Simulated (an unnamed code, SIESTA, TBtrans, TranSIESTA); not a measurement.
# Transport through two Al(111) faces with their outer planes 3.9 Å apart, part 3 of 4

Aim: how much does the transmission of two Al(111) faces with their outer planes 3.9 Å apart hang on the level of theory, and what does each level cost? The current runs along the third cell vector; the first and last atoms are layers of the leads.

SIESTA 5.4.2, TranSIESTA 5.4.2, TBtrans 5.4.2 and the unnamed code; PBE, numerical atomic orbitals (DZP), PseudoDojo norm-conserving files converted to PSML; other levels are named step by step (the session's first sound run).

So far, transmission at the Fermi level: step 4 (transmission at zero bias, case PBE, DZP) 0.380; step 5 (unnamed code, PBE, case plane waves) 0.383. Also open channels of the lead: step 4 1.30.

**6. Self-consistent junction, 0 V, case basis SZP**

This step: PBE, numerical atomic orbitals (SZP), PseudoDojo norm-conserving files converted to PSML; open system by non-equilibrium Green functions (TranSIESTA 5.4.2).

Changed here: basis SZP. A smaller basis is cheaper as a rule and a larger one more complete; the conductance shows what that is worth. The electrode was run again at this level first.

The input, DEV.fdf:

```
SystemLabel DEV
NumberOfAtoms 12
NumberOfSpecies 1
%block ChemicalSpeciesLabel
  1 13 Al
%endblock ChemicalSpeciesLabel
LatticeConstant 1.0 Ang
%block LatticeVectors
  2.856711 0.000000 0.000000
  1.428356 2.473985 0.000000
  0.000000 0.000000 29.557446
%endblock LatticeVectors
AtomicCoordinatesFormat Ang
%block AtomicCoordinatesAndAtomicSpecies
  0.000000 0.000000 1.166248 1
  1.428356 0.824662 3.498743 1
  2.856711 1.649323 5.831238 1
  0.000000 0.000000 8.163733 1
  1.428356 0.824662 10.496228 1
  2.856711 1.649323 12.828723 1
  0.000000 0.000000 16.728723 1
  1.428356 0.824662 19.061218 1
  2.856711 1.649323 21.393713 1
  0.000000 0.000000 23.726208 1
  1.428356 0.824662 26.058703 1
  2.856711 1.649323 28.391198 1
%endblock AtomicCoordinatesAndAtomicSpecies
XC.Functional GGA
XC.Authors PBE
PAO.BasisSize SZP
PAO.EnergyShift 0.01 Ry
PAO.SplitNorm 0.15
Mesh.Cutoff 250 Ry
ElectronicTemperature 300 K
Spin non-polarized
MaxSCFIterations 200
SCF.MustConverge true
SCF.DM.Tolerance 0.002
SCF.H.Tolerance 0.03 eV
TS.SCF.DM.Tolerance 0.0001
TS.SCF.H.Tolerance 2.205e-04 Ry
SCF.Mixer.Method Pulay
SCF.Mixer.Weight 0.05
SCF.Mixer.History 10
WriteMullikenPop 1
%block kgrid.MonkhorstPack
  10 0 0 0.0
  0 10 0 0.0
  0 0 2 0.0
%endblock kgrid.MonkhorstPack
%block TS.Elecs
  Left
  Right
%endblock TS.Elecs
%block TS.Elec.Left
  HS ELEC.TSHS
  DM-init bulk
  chemical-potential Left
  semi-inf-direction -A3
  electrode-position 1
  bulk true
  Eta 0.0001 eV
  Out-of-core true
  tbt.Out-of-core false
%endblock TS.Elec.Left
%block TS.Elec.Right
  HS ELEC.TSHS
  DM-init bulk
  chemical-potential Right
  semi-inf-direction +A3
  electrode-position end -1
  bulk true
  Eta 0.0001 eV
  Out-of-core true
  tbt.Out-of-core false
%endblock TS.Elec.Right
%block TS.ChemPots
  Left
  Right
%endblock TS.ChemPots
%block TS.ChemPot.Left
  mu V/2
  contour.eq
    begin
      C-Left
      T-Left
    end
%endblock TS.ChemPot.Left
%block TS.Contour.C-Left
  part circle
  from -30.0 eV + V/2 to -10 kT + V/2
  points 25
  method g-legendre
%endblock TS.Contour.C-Left
%block TS.Contour.T-Left
  part tail
  from prev to inf
  points 10
  method g-fermi
%endblock TS.Contour.T-Left
%block TS.ChemPot.Right
  mu -V/2
  contour.eq
    begin
      C-Right
      T-Right
    end
%endblock TS.ChemPot.Right
%block TS.Contour.C-Right
  part circle
  from -30.0 eV - V/2 to -10 kT - V/2
  points 25
  method g-legendre
%endblock TS.Contour.C-Right
%block TS.Contour.T-Right
  part tail
  from prev to inf
  points 10
  method g-fermi
%endblock TS.Contour.T-Right
TS.Elecs.Neglect.Principal true
TS.Contours.Eq.Pole 2.5 eV
%block TS.Contours.nEq
  neq
%endblock TS.Contours.nEq
%block TS.Contour.nEq.neq
  part line
  from -|V|/2 - 5 kT to |V|/2 + 5 kT
  delta 0.02 eV
  method mid-rule
%endblock TS.Contour.nEq.neq
Diag.ParallelOverK true
SaveElectrostaticPotential true
DM.UseSaveDM true
SolutionMethod transiesta
TS.Voltage 0 eV
TS.SCF.dQ.Converge false
TS.Contours.nEq.Eta 0.005 eV
```

Started as:

```sh
> OMP_NUM_THREADS=1 mpirun -n 4 siesta DEV.fdf > szp.scf0.out
```

Log:

```text
[...]
initatomlists: Number of atoms, orbitals, and projectors:     12   108   216
siesta: k-grid: Number of k-points = 116
ts: Voltage                                         =    0.0000 Volts
Attempting to read DM, EDM from TSDE file... Failed...
Attempting to read DM from file... Failed...
InitMesh: MESH = 24 x 24 x 288 = 165888
[...]
iscf     Eharris(eV)        E_KS(eV)     FreeEng(eV)     dDmax    Ef(eV) dHmax(eV)
[...]
ts-scf:    8     -950.504820     -950.504421     -950.504421  0.000102 -4.832595  0.008687
[...]
mix: Pulay -- inversion failed, > SVD [rank/size] 8 / 9
ts-q:    17.387     8.388     0.612     8.388     0.612 -0.204E-04
ts-scf:   11     -950.506286     -950.504997     -950.504997  0.000010 -4.832595  0.000511
[...]
SCF Convergence by DM+H criterion
max |DM_out - DM_in|         :     0.0000102132
max |H_out - H_in|      (eV) :     0.0005110986
     Q(TS) - Q(dev)          :    -0.0000203789
SCF cycle converged after 11 iterations
Total charge                  [Q]  :     35.99998
Excess charge                [dQ]  : -2.03789E-05
siesta:         Total =    -751.986389
siesta:         Fermi =      -4.832595
Job completed
```

The potential energy less E_F, planar mean oscillates, so the rows of the table below give means over windows of 2.36 Å about each position, cut where the curve ends. Its maxima inside the range that stand out by 2 % of the span (Å: eV): 2.4: -0.714, 4.6: -0.735, 7.0: -0.731, 9.3: -0.689, 11.7: -0.672, 14.8: 3.90, 17.9: -0.672, 20.2: -0.689, 22.6: -0.731, 24.9: -0.735, 27.2: -0.713. Its minima: 1.1: -15.0, 3.5: -15.0, 5.8: -15.1, 8.2: -15.0, 10.5: -15.0, 12.8: -15.0, 16.7: -15.0, 19.1: -15.0, 21.3: -15.0, 23.7: -15.1, 26.1: -15.0, 28.4: -15.0.

Electrostatic, planar mean. Potential energy less E_F, planar mean against z; means over each step:

```
z (Å)  potential energy less E_F, planar mean (eV)
 1.18                                        -7.03
 3.54                                        -7.03
 5.90                                        -7.05
 8.26                                        -7.03
10.62                                        -7.00
12.98                                        -6.61
15.34                                      -0.0927
17.70                                        -7.13
20.06                                        -7.18
22.42                                        -7.20
24.78                                        -7.20
27.14                                        -7.20
```

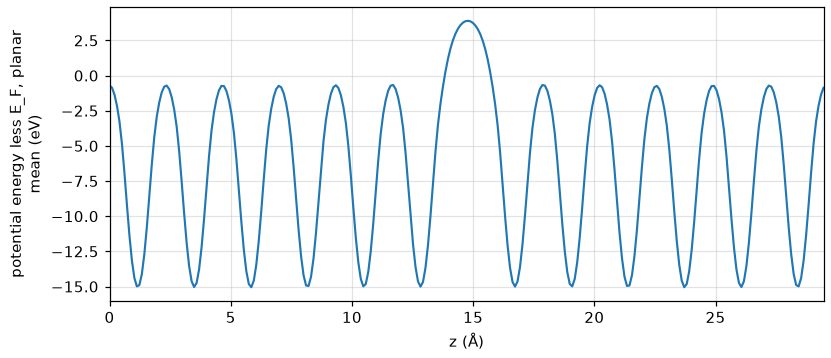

Potential energy less E_F, planar mean against z.

The open region is not held to a fixed charge; it ends 2.0e-5 electron under neutrality, which is small.

**7. Transmission at zero bias, case basis SZP**

This step: PBE, numerical atomic orbitals (SZP), PseudoDojo norm-conserving files converted to PSML; open system by non-equilibrium Green functions (TBtrans 5.4.2).

The input, TBT.fdf:

```
TS.Voltage 0 eV
%block TBT.k
  18 0 0 0.0
  0 18 0 0.0
  0 0 1 0.0
%endblock TBT.k
%block TBT.Contour.line
  from -1.02 eV to 1.02 eV
  delta 0.04 eV
  method mid-rule
%endblock TBT.Contour.line
TBT.T.Bulk true
TBT.DOS.Gf true
TBT.T.Eig 0
TBT.Elecs.Eta 0.0001 eV
%include DEV.fdf
```

Started as:

```sh
> OMP_NUM_THREADS=1 mpirun -n 4 tbtrans TBT.fdf > szp.tbt0.out
```

Log:

```text
[set-up: chosen lines alone; mixer, timer, moment and ruler lines and repeats of a warning are left out throughout]
                           *  WELCOME TO TBtrans  *
reinit: Reading from file TBT.fdf
reinit: System Label: DEV
tbt: Number of transport k-points = 164
tbt: Electronic temperature (reference)             =  300.0000 K
tbt: No applied bias
tbt:           >> Electrodes <<
tbt: >> Left
tbt:   Chemical shift                               =    0.000000 eV
tbt:   Electronic temperature                       =  300.000000 K
[...]
Overlap          :  S(25,4408)|@R=2 =   0.00
 Right principal cell is extending out with 384 elements:
    Atom 1 connects with atom 3
    Orbital 7 connects with orbital 25
    Hamiltonian value: |H(7,6802)|@R=-2 =  0.108E-06 eV
    Overlap          :  S(7,6802)|@R=-2 =   0.00
Region (6): [A]-device
  [ 4 -- 9 ]
  [ 1 -- 3 ]
  [ 4 -- 6 ]
  [ 10 -- 12 ]
  [ 7 -- 9 ]
Region (3): [TRI] device region
tbt: Estimated file size of DEV.TBT.nc: 3.551 MB
[...]
Currents (ensure entire Fermi function window):
Left -> Right, V [V] / I [A]:  0.00000     V /  0.00000     A
Left -> Right, V [V] / P [W]:  0.00000     V /  0.00000     W
```

One spin. Table of transmission by energy, zero at the Fermi level:

```
energy (eV)  transmission
     -1.000         0.313
     -0.800         0.344
     -0.600         0.374
     -0.560         0.408
     -0.400         0.340
     -0.200         0.370
      0.000         0.362
      0.200         0.387
      0.400         0.419
      0.600         0.446
      0.800         0.455
      1.000         0.483
```

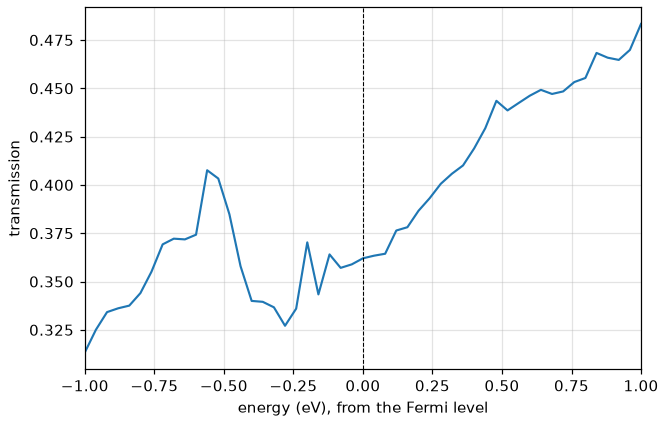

Transmission, plotted against energy.

The conductance is 0.362 G0, 5.1 % under that of the case PBE, DZP. Per area that is a resistance of 0.00252 Ω µm², or 1.84 fΩ m² once the contact resistance of the lead's 1.330 channels (thermal mean) is taken off.

**8. Self-consistent junction, 0 V, case energy shift 0.02 Ry**

This step: PBE, numerical atomic orbitals (DZP), PseudoDojo norm-conserving files converted to PSML; open system by non-equilibrium Green functions (TranSIESTA 5.4.2).

Changed here: energy shift 0.02 Ry. The energy shift sets how far the orbitals reach: a smaller one gives longer tails, which matter for tunnelling. The electrode was run again at this level first.

DEV.fdf: that of step 6 with these lines changed.

```diff
@@ -29,4 +29,4 @@
 XC.Authors PBE
-PAO.BasisSize SZP
-PAO.EnergyShift 0.01 Ry
+PAO.BasisSize DZP
+PAO.EnergyShift 0.02 Ry
 PAO.SplitNorm 0.15
```

Started as:

```sh
> OMP_NUM_THREADS=1 mpirun -n 4 siesta DEV.fdf > short.scf0.out
```

Log:

```text
[...]
initatomlists: Number of atoms, orbitals, and projectors:     12   156   216
siesta: k-grid: Number of k-points = 116
ts: Voltage                                         =    0.0000 Volts
Attempting to read DM, EDM from TSDE file... Failed...
Attempting to read DM from file... Failed...
InitMesh: MESH = 24 x 24 x 288 = 165888
[...]
iscf     Eharris(eV)        E_KS(eV)     FreeEng(eV)     dDmax    Ef(eV) dHmax(eV)
[...]
ts-scf:   11     -948.362865     -948.294815     -948.294815  0.000860 -3.959685  0.081533
[...]
ts-scf:   13     -948.229444     -948.249055     -948.249055  0.000225 -3.959685  0.000752
ts-q:    17.097     8.099     0.902     8.099     0.902  0.171E-03
ts-scf:   14     -948.249052     -948.249053     -948.249053  0.000002 -3.959685  0.000736
[...]
SCF Convergence by DM+H criterion
max |DM_out - DM_in|         :     0.0000022222
max |H_out - H_in|      (eV) :     0.0007355330
     Q(TS) - Q(dev)          :     0.0001706848
SCF cycle converged after 14 iterations
Total charge                  [Q]  :     36.00017
Excess charge                [dQ]  :  1.70685E-04
siesta:         Total =    -754.999292
siesta:         Fermi =      -3.959685
Job completed
```

The potential energy less E_F, planar mean oscillates, so the rows of the table below give means over windows of 2.36 Å about each position, cut where the curve ends. Its maxima inside the range that stand out by 2 % of the span (Å: eV): 2.4: -0.701, 4.6: -0.721, 7.0: -0.708, 9.3: -0.678, 11.7: -0.657, 14.8: 3.61, 17.9: -0.657, 20.2: -0.678, 22.6: -0.708, 24.9: -0.721, 27.2: -0.701. Its minima: 1.1: -15.0, 3.5: -15.0, 5.8: -15.0, 8.2: -14.9, 10.5: -15.0, 12.8: -14.9, 16.7: -14.9, 19.1: -15.0, 21.3: -14.9, 23.7: -15.0, 26.1: -15.0, 28.4: -15.0.

Electrostatic, planar mean. Potential energy less E_F, planar mean against z; means over each step:

```
z (Å)  potential energy less E_F, planar mean (eV)
 1.18                                        -7.02
 3.54                                        -7.01
 5.90                                        -7.02
 8.26                                        -7.02
10.62                                        -6.98
12.98                                        -6.54
15.34                                       -0.189
17.70                                        -7.08
20.06                                        -7.16
22.42                                        -7.18
24.78                                        -7.18
27.14                                        -7.18
```

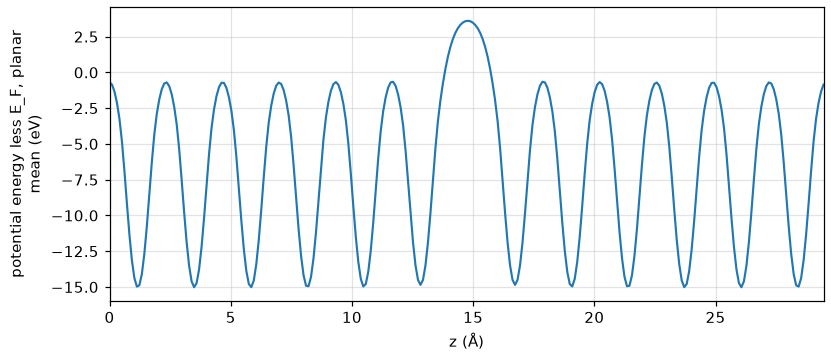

Potential energy less E_F, planar mean against z.

The open region is not held to a fixed charge; it ends 1.7e-4 electron over neutrality, which is small.

**9. T(E) at 0 V, case energy shift 0.02 Ry**

This step: PBE, numerical atomic orbitals (DZP), PseudoDojo norm-conserving files converted to PSML; open system by non-equilibrium Green functions (TBtrans 5.4.2).

TBT.fdf is that of step 7.

Started as:

```sh
> OMP_NUM_THREADS=1 mpirun -n 4 tbtrans TBT.fdf > short.tbt0.out
```

Log:

```text
[set-up: chosen lines alone; mixer, timer, moment and ruler lines and repeats of a warning are left out throughout]
                           *  WELCOME TO TBtrans  *
reinit: Reading from file TBT.fdf
reinit: System Label: DEV
tbt: Number of transport k-points = 164
tbt: Electronic temperature (reference)             =  300.0000 K
tbt: No applied bias
tbt:           >> Electrodes <<
tbt: >> Left
tbt:   Chemical shift                               =    0.000000 eV
tbt:   Electronic temperature                       =  300.000000 K
[...]
tbt:   Chemical shift                               =    0.000000 eV
tbt:   Electronic temperature                       =  300.000000 K
tbt:   Electrode self-energy imaginary Eta          =  0.1000E-03 eV
ts:              >> TBtrans contour <<
 Left principal cell is perfect!
 Right principal cell is perfect!
Region (6): [A]-device
  [ 4 -- 9 ]
  [ 1 -- 3 ]
  [ 4 -- 6 ]
  [ 10 -- 12 ]
  [ 7 -- 9 ]
Region (4): [TRI] device region
tbt: Estimated file size of DEV.TBT.nc: 5.082 MB
[...]
Currents (ensure entire Fermi function window):
Left -> Right, V [V] / I [A]:  0.00000     V /  0.00000     A
Left -> Right, V [V] / P [W]:  0.00000     V /  0.00000     W
```

One spin. Table of transmission by energy, zero at the Fermi level:

```
energy (eV)  transmission
     -1.000         0.329
     -0.880         0.349
     -0.760         0.371
     -0.720         0.388
     -0.640         0.371
     -0.520         0.425
     -0.400         0.356
     -0.280         0.349
     -0.200         0.379
     -0.160         0.361
     -0.040         0.382
      0.000         0.380
      0.040         0.382
      0.160         0.399
      0.280         0.421
      0.400         0.439
      0.520         0.459
      0.640         0.469
      0.760         0.473
      0.880         0.485
      1.000         0.508
```

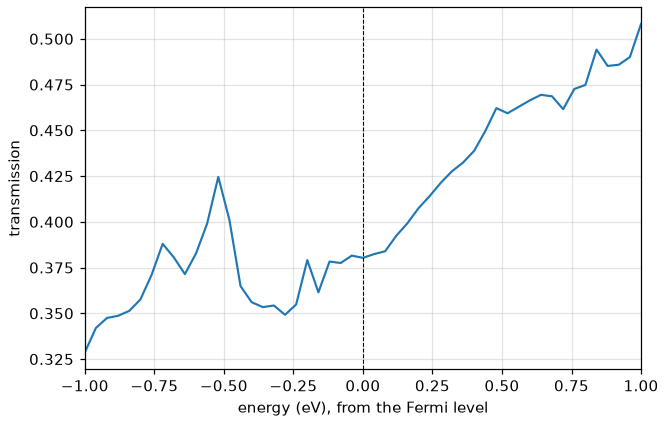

Transmission against energy.

The conductance is 0.381 G0, within 0.5 % of that of the case PBE, DZP. Per area that is a resistance of 0.00239 Ω µm², or 1.71 fΩ m² once the contact resistance of the lead's 1.330 channels (thermal mean) is taken off.

**10. Self-consistent junction, 0 V, case basis TZP**

This step: PBE, numerical atomic orbitals (TZP), PseudoDojo norm-conserving files converted to PSML; open system by non-equilibrium Green functions (TranSIESTA 5.4.2).

Changed here: basis TZP. A smaller basis is cheaper as a rule and a larger one more complete; the conductance shows what that is worth. The electrode was run again at this level first.

DEV.fdf: that of step 8 with these lines changed.

```diff
@@ -29,4 +29,4 @@
 XC.Authors PBE
-PAO.BasisSize DZP
-PAO.EnergyShift 0.02 Ry
+PAO.BasisSize TZP
+PAO.EnergyShift 0.01 Ry
 PAO.SplitNorm 0.15
```

Started as:

```sh
> OMP_NUM_THREADS=1 mpirun -n 4 siesta DEV.fdf > tzp.scf0.out
```

Log:

```text
[...]
initatomlists: Number of atoms, orbitals, and projectors:     12   204   216
siesta: k-grid: Number of k-points = 116
ts: Voltage                                         =    0.0000 Volts
Attempting to read DM, EDM from TSDE file... Failed...
Attempting to read DM from file... Failed...
InitMesh: MESH = 24 x 24 x 288 = 165888
[...]
iscf     Eharris(eV)        E_KS(eV)     FreeEng(eV)     dDmax    Ef(eV) dHmax(eV)
[...]
ts-scf:   12     -947.702688     -947.660714     -947.660714  0.000501 -4.867484  0.008204
[...]
ts-scf:   14     -947.656640     -947.658146     -947.658146  0.000027 -4.867484  0.006870
ts-q:    16.993     7.994     1.006     7.994     1.006 -0.472E-03
ts-scf:   15     -947.660645     -947.659381     -947.659381  0.000059 -4.867484  0.000777
[...]
SCF Convergence by DM+H criterion
max |DM_out - DM_in|         :     0.0000589546
max |H_out - H_in|      (eV) :     0.0007771476
     Q(TS) - Q(dev)          :    -0.0004719423
SCF cycle converged after 15 iterations
Total charge                  [Q]  :     35.99953
Excess charge                [dQ]  : -4.71942E-04
siesta:         Total =    -755.470919
siesta:         Fermi =      -4.867484
Job completed
```

The potential energy less E_F, planar mean oscillates, so the rows of the table below give means over windows of 2.36 Å about each position, cut where the curve ends. Its maxima inside the range that stand out by 2 % of the span (Å: eV): 2.4: -0.680, 4.6: -0.704, 7.0: -0.681, 9.3: -0.653, 11.7: -0.628, 14.8: 3.63, 17.9: -0.628, 20.2: -0.653, 22.6: -0.681, 24.9: -0.704, 27.2: -0.680. Its minima: 1.1: -15.0, 3.5: -15.0, 5.8: -15.0, 8.2: -14.9, 10.5: -15.0, 12.8: -14.8, 16.7: -14.8, 19.1: -15.0, 21.3: -14.9, 23.7: -15.0, 26.1: -15.0, 28.4: -15.0.

Electrostatic, planar mean. The potential energy less E_F, planar mean by z; means over each step:

```
z (Å)  potential energy less E_F, planar mean (eV)
 1.18                                        -7.00
 3.54                                        -7.01
 5.90                                        -7.01
 8.26                                        -7.00
10.62                                        -6.96
12.98                                        -6.52
15.34                                       -0.170
17.70                                        -7.06
20.06                                        -7.15
22.42                                        -7.16
24.78                                        -7.17
27.14                                        -7.17
```

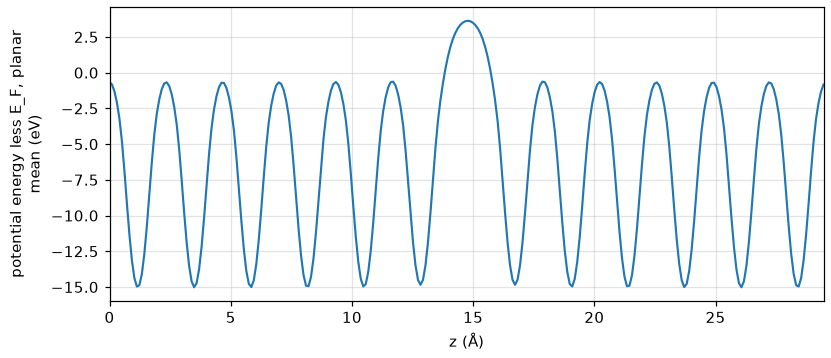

Potential energy less E_F, planar mean, plotted against z.

The open region is not held to a fixed charge; it ends 4.7e-4 electron under neutrality, which is small.

**11. Transmission at zero bias, case basis TZP**

This step: PBE, numerical atomic orbitals (TZP), PseudoDojo norm-conserving files converted to PSML; open system by non-equilibrium Green functions (TBtrans 5.4.2).

TBT.fdf is that of step 9.

Started as:

```sh
> OMP_NUM_THREADS=1 mpirun -n 4 tbtrans TBT.fdf > tzp.tbt0.out
```

Log:

```text
[set-up: chosen lines alone; mixer, timer, moment and ruler lines and repeats of a warning are left out throughout]
                           *  WELCOME TO TBtrans  *
reinit: Reading from file TBT.fdf
reinit: System Label: DEV
tbt: Number of transport k-points = 164
tbt: Electronic temperature (reference)             =  300.0000 K
tbt: No applied bias
tbt:           >> Electrodes <<
tbt: >> Left
tbt:   Chemical shift                               =    0.000000 eV
tbt:   Electronic temperature                       =  300.000000 K
[...]
Overlap          :  S(49,8328)|@R=2 =   0.00
 Right principal cell is extending out with 384 elements:
    Atom 1 connects with atom 3
    Orbital 15 connects with orbital 49
    Hamiltonian value: |H(15,12850)|@R=-2 =  0.108E-06 eV
    Overlap          :  S(15,12850)|@R=-2 =   0.00
Region (6): [A]-device
  [ 4 -- 9 ]
  [ 1 -- 3 ]
  [ 4 -- 6 ]
  [ 10 -- 12 ]
  [ 7 -- 9 ]
Region (3): [TRI] device region
tbt: Estimated file size of DEV.TBT.nc: 6.615 MB
[...]
Currents (ensure entire Fermi function window):
Left -> Right, V [V] / I [A]:  0.00000     V /  0.00000     A
Left -> Right, V [V] / P [W]:  0.00000     V /  0.00000     W
```

One spin. Transmission against energy, zero at the Fermi level:

```
energy (eV)  transmission
     -1.000         0.327
     -0.880         0.348
     -0.760         0.367
     -0.720         0.391
     -0.640         0.368
     -0.520         0.427
     -0.400         0.358
     -0.280         0.354
     -0.160         0.363
     -0.040         0.383
      0.000         0.379
      0.040         0.382
      0.160         0.402
      0.280         0.423
      0.400         0.442
      0.520         0.461
      0.640         0.471
      0.760         0.471
      0.880         0.483
      1.000         0.507
```

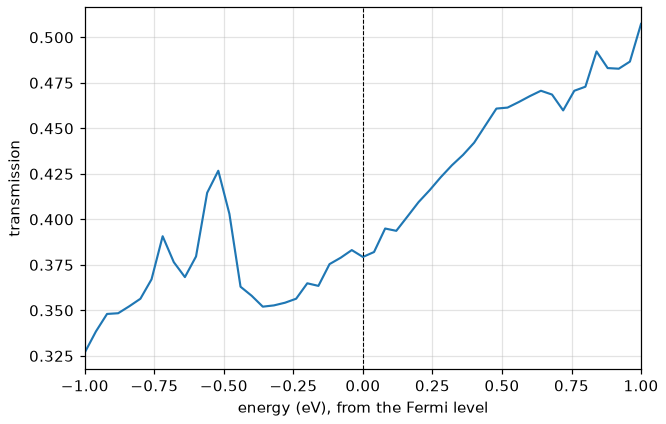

Transmission, plotted against energy.

The conductance is 0.382 G0, within 0.5 % of that of the case PBE, DZP. Per area that is a resistance of 0.00239 Ω µm², or 1.70 fΩ m² once the contact resistance of the lead's 1.330 channels (thermal mean) is taken off.

[end of part 3 of 4]

[Logs are printed without paths, hosts, clocks, repeated set-up lines and the standing remarks that a program may print on its own settings, such as how far it seeks lower states.]

[Hosts, paths, dates, database ids (printed as entryN), source tags and the programs' standing remarks are cut or masked in the printed files.]

[The hand estimate by Mott's formula is printed only where it lies within 25 % of the full integral.]
